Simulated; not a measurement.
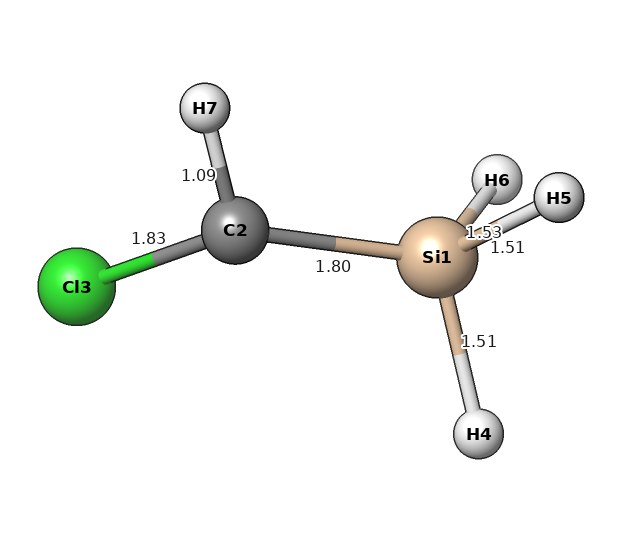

The numbers beside the sticks are distances in Å. Sticks don't show bond order. The species has charge −1 and is a spin singlet. Computed geometry: PBE0-D4/def2-TZVPD optimisation. No frequency run is at hand to confirm it as a minimum.

Which of the marked bonds are single, double, triple or aromatic?

Answer. Si1–C2 single; Si1–H4 single; Si1–H5 single; Si1–H6 single; C2–Cl3 single; C2–H7 single. This is one Lewis structure.

Write the SMILES.

Answer. [SiH3][CH-]Cl

Cost: a run of the PBE0-D4/def2-TZVPD relaxation behind this (7 atoms in its input) needed 40 s (wall time) on 2 threads of Arm Neoverse V1. The host was shared, and the program was a development build.
